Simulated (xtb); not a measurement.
Geometry relaxation, with input and output: C2H4CuO2S2 (charge −2) (part 3 of 3)

The same run, continued: C2H4CuO2S2, charge −2, multiplicity 2; GFN2-xTB (xtb 6.7.1). 

Geometry of the input (Å):
```
Cu -0.6633  -0.6296  -0.0267
S  0.7223  0.0213  1.6015
C  1.5300  1.2842  0.5789
C  1.3092  1.5415  -0.7109
S  0.0625  0.7860  -1.6113
H  2.1923  1.8824  1.2236
H  1.7824  2.3666  -1.1003
O  -2.4303  -0.5256  0.5009
H  -2.9157  -1.2259  0.0961
O  -0.5212  -2.4071  -0.6244
H  -1.1999  -2.8167  -0.0848
```

What the program printed, continued:
```
 SCC (total)                   0 d,  0 h,  0 min,  0.018 sec
 SCC setup                      ...        0 min,  0.000 sec (  0.601%)
 Dispersion                     ...        0 min,  0.000 sec (  0.311%)
 classical contributions        ...        0 min,  0.000 sec (  0.207%)
 integral evaluation            ...        0 min,  0.004 sec ( 23.421%)
 iterations                     ...        0 min,  0.004 sec ( 23.201%)
 molecular gradient             ...        0 min,  0.009 sec ( 50.025%)
 printout                       ...        0 min,  0.000 sec (  2.020%)

         :::::::::::::::::::::::::::::::::::::::::::::::::::::
         ::                     SUMMARY                     ::
         :::::::::::::::::::::::::::::::::::::::::::::::::::::
         :: total energy             -25.175003351423 Eh    ::
         :: gradient norm              0.000382150572 Eh/a0 ::
         :: HOMO-LUMO gap              2.572917085093 eV    ::
         ::.................................................::
         :: SCC energy               -25.317838055618 Eh    ::
         :: -> isotropic ES            0.467593976572 Eh    ::
         :: -> anisotropic ES         -0.023330099454 Eh    ::
         :: -> anisotropic XC         -0.003460073841 Eh    ::
         :: -> dispersion             -0.012151215688 Eh    ::
         :: repulsion energy           0.142834704195 Eh    ::
         :: add. restraining           0.000000000000 Eh    ::
         :: total charge              -1.999999999977 e     ::
         :::::::::::::::::::::::::::::::::::::::::::::::::::::

           -------------------------------------------------
          |                Property Printout                |
           -------------------------------------------------

    * Orbital Energies and Occupations

         #    Occupation            Energy/Eh            Energy/eV
      -------------------------------------------------------------
         1        2.0000           -0.3889183             -10.5830
       ...           ...                  ...                  ...
        13        2.0000           -0.1336566              -3.6370
        14        2.0000           -0.0983215              -2.6755
        15        2.0000           -0.0865924              -2.3563
        16        2.0000           -0.0861586              -2.3445
        17        2.0000           -0.0837313              -2.2784
        18        2.0000           -0.0792062              -2.1553
        19        2.0000           -0.0698460              -1.9006
        20        2.0000           -0.0481183              -1.3094
        21        2.0000           -0.0437209              -1.1897
        22        2.0000           -0.0378368              -1.0296
        23        2.0000           -0.0347040              -0.9443
        24        1.9999           -0.0306211              -0.8332
        25        1.0001           -0.0131148              -0.3569 (HOMO)
        26                          0.0814382               2.2160 (LUMO)
        27                          0.1422285               3.8702
        28                          0.1446638               3.9365
        29                          0.2789815               7.5915
        30                          0.2902272               7.8975
        31                          0.3032175               8.2510
        32                          0.3034502               8.2573
        33                          0.3074597               8.3664
        34                          0.3086065               8.3976
        35                          0.3284868               8.9386
        36                          0.3579057               9.7391
       ...                                ...                  ...
        47                          0.9241282              25.1468
      -------------------------------------------------------------
                  HL-Gap            0.0945530 Eh            2.5729 eV
             Fermi-level            0.0061502 Eh            0.1674 eV

     #   Z          covCN         q      C6AA      α(0)
     1  29 Cu       3.074     0.297   144.601    27.382
     2  16 S        1.818    -0.597   168.448    21.845
     3   6 C        2.912     0.025    27.448     8.591
     4   6 C        2.913     0.025    27.457     8.592
     5  16 S        1.829    -0.598   168.515    21.849
     6   1 H        0.925    -0.050     4.092     3.163
     7   1 H        0.925    -0.050     4.097     3.165
     8   8 O        1.524    -0.709    28.050     7.144
     9   1 H        0.806     0.185     1.199     1.720
    10   8 O        1.524    -0.710    28.061     7.145
    11   1 H        0.806     0.184     1.202     1.722

 Mol. C6AA /au·bohr⁶  :       4181.533496
 Mol. C8AA /au·bohr⁸  :     169683.789152
 Mol. α(0) /au        :        112.318477

Wiberg/Mayer (AO) data.
largest (>0.10) Wiberg bond orders for each atom

 ---------------------------------------------------------------------------
     #   Z sym  total        # sym  WBO       # sym  WBO       # sym  WBO
 ---------------------------------------------------------------------------
     1  29 Cu   2.617 --     8 O    0.706    10 O    0.705     5 S    0.571
                             2 S    0.568
     2  16 S    1.966 --     3 C    1.144     1 Cu   0.568     4 C    0.123
     3   6 C    3.957 --     4 C    1.704     2 S    1.144     6 H    0.960
                             5 S    0.122
     4   6 C    3.956 --     3 C    1.704     5 S    1.142     7 H    0.960
                             2 S    0.123
     5  16 S    1.966 --     4 C    1.142     1 Cu   0.571     3 C    0.122
     6   1 H    0.997 --     3 C    0.960
     7   1 H    0.997 --     4 C    0.960
     8   8 O    1.726 --     9 H    0.951     1 Cu   0.706
     9   1 H    0.966 --     8 O    0.951
    10   8 O    1.725 --    11 H    0.951     1 Cu   0.705
    11   1 H    0.966 --    10 O    0.951
 ---------------------------------------------------------------------------

Topologies differ in total number of bonds
Writing topology from bond orders to xtbtopo.mol

molecular dipole:
                 x           y           z       tot (Debye)
 q only:        1.059       0.893       0.119
   full:        0.801       0.636       0.109       2.615
molecular quadrupole (traceless):
                xx          xy          yy          xz          yz          zz
 q only:        0.634      -5.137       0.940      -0.697       0.252      -1.573
  q+dip:        3.890      -2.637       4.210      -2.053       1.792      -8.100
   full:        4.542      -1.489       4.961      -2.445       2.103      -9.503

           -------------------------------------------------
          |                Geometry Summary                 |
           -------------------------------------------------

      molecular mass/u    :      187.7276594
   center of mass at/Å    :       -0.1651697      -0.1238105      -0.0274957
  moments of inertia/u·Å² :        0.2755397E+03   0.4194681E+03   0.5614594E+03
rotational constants/cm⁻¹ :        0.6118040E-01   0.4018811E-01   0.3002467E-01

 * 9 selected distances

     #   Z          #   Z                                           value/Å
     2  16 S        3   6 C                                       1.7321380
     3   6 C        4   6 C                                       1.3417561
     4   6 C        5  16 S                                       1.7331941
     3   6 C        6   1 H                                       1.0894882
     4   6 C        7   1 H                                       1.0895872
     1  29 Cu       8   8 O                                       1.8791305
     8   8 O        9   1 H                                       0.9614548
     1  29 Cu      10   8 O                                       1.8795286 (max)
    10   8 O       11   1 H                                       0.9614465 (min)

 * 5 distinct bonds (by element types)

   Z      Z             #   av. dist./Å        max./Å        min./Å
   1 H    6 C           2     1.0895377     1.0895872     1.0894882
   6 C    6 C           1     1.3417561     1.3417561     1.3417561
   1 H    8 O           2     0.9614506     0.9614548     0.9614465
   6 C   16 S           2     1.7326661     1.7331941     1.7321380
   8 O   29 Cu          2     1.8793296     1.8795286     1.8791305

optimized geometry written to: xtbopt.xyz

           -------------------------------------------------
          | TOTAL ENERGY              -25.175003351423 Eh   |
          | GRADIENT NORM               0.000382150572 Eh/α |
          | HOMO-LUMO GAP               2.572917085093 eV   |
           -------------------------------------------------

------------------------------------------------------------------------
------------------------------------------------------------------------
 total:
 *  cpu-time:     0 d,  0 h,  0 min,  0.319 sec
 * ratio c/w:     0.945 speedup
 SCF:
 *  cpu-time:     0 d,  0 h,  0 min,  0.034 sec
 * ratio c/w:     0.989 speedup
 ANC optimizer:
 *  cpu-time:     0 d,  0 h,  0 min,  0.258 sec
 * ratio c/w:     0.947 speedup
```

File xtbopt.xyz:
```
11
 energy: -25.175003351423 gnorm: 0.000382150572 xtb: 6.7.1
Cu          -0.67623400471105       -0.63226409846393       -0.04553231768986
S            0.80640168962186        0.07552087660575        1.63994009029339
C            1.53254797789942        1.29126495433454        0.64245354753835
C            1.24994582905534        1.59294690103250       -0.63403893900988
S            0.06120413372862        0.87085199376625       -1.66817312223532
H            2.31270119353302        1.85617676747955        1.15158999266366
H            1.81240466589278        2.39120206492366       -1.11739059657968
O           -2.47758031278978       -0.57566256678649        0.48651908406509
H           -2.87622099493268       -1.30574593665964        0.00437906177728
O           -0.60044255592210       -2.43319886207013       -0.57799505767961
H           -1.27645762137544       -2.85387209416207       -0.03909174314341
```

Standard error:
```
normal termination of xtb
```

Trajectory as extended XYZ (Å, eV, eV/Å), 9 frames, from step=0 to step=8:
```
11
Properties=species:S:1:pos:R:3 step=0 energy=-684.72092
Cu   -0.6633   -0.6296   -0.0267
S     0.7223    0.0213    1.6015
C     1.5300    1.2842    0.5789
C     1.3092    1.5415   -0.7109
S     0.0625    0.7860   -1.6113
H     2.1923    1.8824    1.2236
H     1.7824    2.3666   -1.1003
O    -2.4303   -0.5256    0.5009
H    -2.9157   -1.2259    0.0961
O    -0.5212   -2.4071   -0.6244
H    -1.1999   -2.8167   -0.0848
11
Properties=species:S:1:pos:R:3 step=1 energy=-684.98152
Cu   -0.6555   -0.6279   -0.0351
S     0.7619    0.0423    1.6344
C     1.4891    1.3108    0.6240
C     1.2388    1.5858   -0.6644
S     0.0862    0.7926   -1.6835
H     2.2397    1.8572    1.2060
H     1.8274    2.3625   -1.1272
O    -2.4303   -0.5392    0.5128
H    -2.9078   -1.2455    0.0782
O    -0.5584   -2.4184   -0.6258
H    -1.2228   -2.8431   -0.0767
11
Properties=species:S:1:pos:R:3 step=2 energy=-685.03675
Cu   -0.6679   -0.6420   -0.0486
S     0.7577    0.1016    1.6399
C     1.5193    1.3025    0.6399
C     1.2567    1.5817   -0.6450
S     0.0940    0.8342   -1.6923
H     2.2588    1.8787    1.1851
H     1.8429    2.3715   -1.1268
O    -2.4425   -0.5653    0.5331
H    -2.9019   -1.2732    0.0658
O    -0.5980   -2.4382   -0.6322
H    -1.2508   -2.8744   -0.0762
11
Properties=species:S:1:pos:R:3 step=3 energy=-685.04323
Cu   -0.6732   -0.6403   -0.0461
S     0.7729    0.1008    1.6428
C     1.5144    1.3098    0.6479
C     1.2620    1.5811   -0.6405
S     0.0979    0.8405   -1.6893
H     2.2807    1.8820    1.1710
H     1.8346    2.3771   -1.1233
O    -2.4538   -0.5732    0.5262
H    -2.8928   -1.2878    0.0510
O    -0.6096   -2.4377   -0.6241
H    -1.2649   -2.8751   -0.0728
11
Properties=species:S:1:pos:R:3 step=4 energy=-685.04511
Cu   -0.6746   -0.6380   -0.0440
S     0.7854    0.0944    1.6454
C     1.5191    1.3056    0.6481
C     1.2620    1.5840   -0.6391
S     0.0951    0.8448   -1.6840
H     2.2872    1.8823    1.1635
H     1.8264    2.3827   -1.1210
O    -2.4608   -0.5754    0.5162
H    -2.8832   -1.2966    0.0390
O    -0.6135   -2.4362   -0.6137
H    -1.2747   -2.8705   -0.0677
11
Properties=species:S:1:pos:R:3 step=5 energy=-685.04600
Cu   -0.6751   -0.6366   -0.0443
S     0.7961    0.0861    1.6444
C     1.5235    1.3011    0.6471
C     1.2570    1.5897   -0.6366
S     0.0864    0.8515   -1.6774
H     2.2947    1.8778    1.1583
H     1.8212    2.3862   -1.1199
O    -2.4663   -0.5756    0.5051
H    -2.8745   -1.3022    0.0261
O    -0.6128   -2.4362   -0.6005
H    -1.2819   -2.8645   -0.0596
11
Properties=species:S:1:pos:R:3 step=6 energy=-685.04642
Cu   -0.6744   -0.6346   -0.0455
S     0.8029    0.0798    1.6425
C     1.5281    1.2956    0.6447
C     1.2526    1.5923   -0.6353
S     0.0740    0.8600   -1.6721
H     2.3014    1.8690    1.1552
H     1.8161    2.3886   -1.1184
O    -2.4704   -0.5750    0.4952
H    -2.8695   -1.3054    0.0147
O    -0.6080   -2.4354   -0.5878
H    -1.2844   -2.8576   -0.0505
11
Properties=species:S:1:pos:R:3 step=7 energy=-685.04663
Cu   -0.6750   -0.6335   -0.0459
S     0.8044    0.0777    1.6408
C     1.5299    1.2937    0.6435
C     1.2505    1.5927   -0.6344
S     0.0663    0.8658   -1.6698
H     2.3079    1.8618    1.1536
H     1.8145    2.3893   -1.1180
O    -2.4737   -0.5751    0.4904
H    -2.8719   -1.3058    0.0094
O    -0.6035   -2.4345   -0.5821
H    -1.2811   -2.8548   -0.0448
11
Properties=species:S:1:pos:R:3 step=8 energy=-685.04674
Cu   -0.6762   -0.6323   -0.0455
S     0.8064    0.0755    1.6399
C     1.5326    1.2913    0.6424
C     1.2499    1.5930   -0.6340
S     0.0612    0.8709   -1.6682
H     2.3127    1.8562    1.1516
H     1.8124    2.3912   -1.1174
O    -2.4776   -0.5757    0.4865
H    -2.8762   -1.3057    0.0044
O    -0.6004   -2.4332   -0.5780
H    -1.2765   -2.8539   -0.0391
```

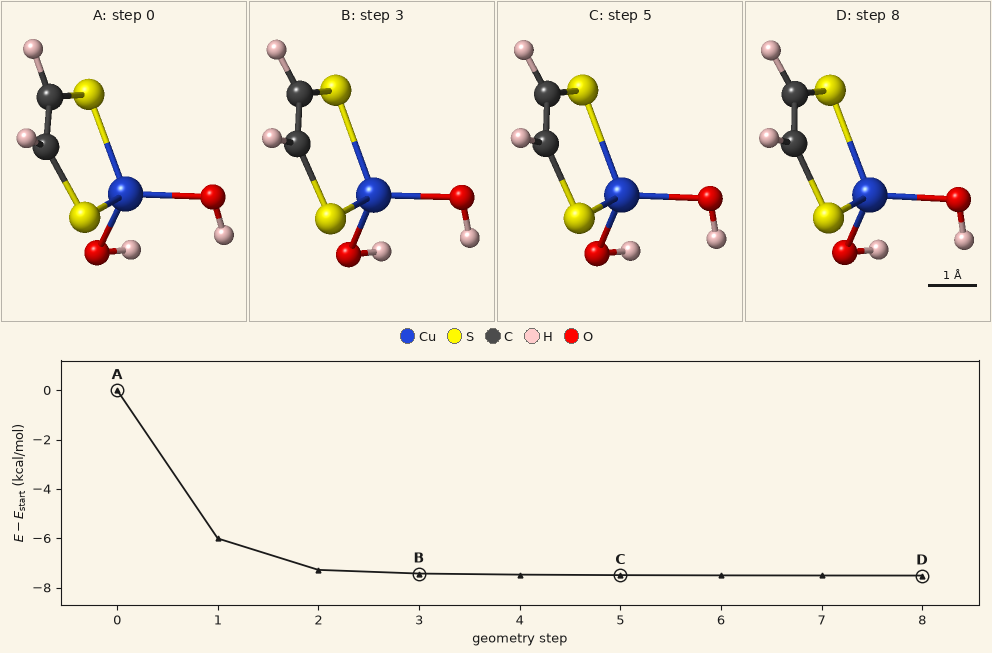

Frames of the relaxation (ball-and-stick view, seen at a tilt) above the curves, on which the letters mark them (steps are counted from 0).

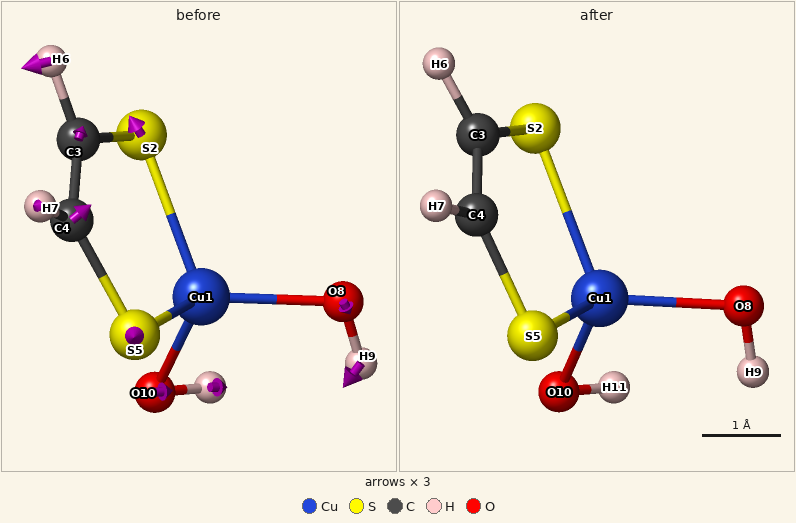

Before (left) and after (right) the relaxation, at one scale (ball-and-stick view, seen at a tilt). The pink arrows give the displacements, magnified 3 times. The largest moves after the best rigid fit, 0.14 Å, are those of H6 and H9. By element the largest moves are H 0.14 Å, C 0.11 Å, S 0.11 Å, O 0.09 Å, Cu 0.02 Å. Among the contacts that change: Cu1–S2 2.235 → 2.354 Å, Cu1–S5 2.245 → 2.332 Å, S2–C3 1.815 → 1.732 Å, C4–H7 1.028 → 1.090 Å. Among the angles that change: S5–C4–H7 119.3° → 113.2°, Cu1–O8–H9 109.1° → 103.5°, C4–C3–H6 124.1° → 118.6°. Over 8 geometry steps the energy falls by 7.51 kcal/mol. (Atoms are counted from 1 in the order of the input.)

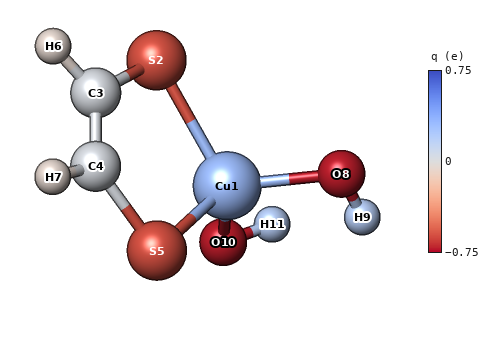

Mulliken charges, as the colour of each atom (ball-and-stick view, seen at a tilt; atoms are numbered from 1 in the order of the input). By element: Cu +0.30, S −0.60, C +0.02, H −0.05 to +0.18 and O −0.71 e.

Results in brief:

- outcome: converged
- electrons treated: 49
- total energy: −25.175003 hartree
- dispersion energy: −0.012151 hartree
- basis functions: 50
- peak memory: 0.071 GiB

Notes:

Settings noted for this run: method = gfn2-xtb; task = optimise; opt_level = normal; x = {}; partner = base. Also noted for this run: no spin polarisation: high-spin states lie too high.
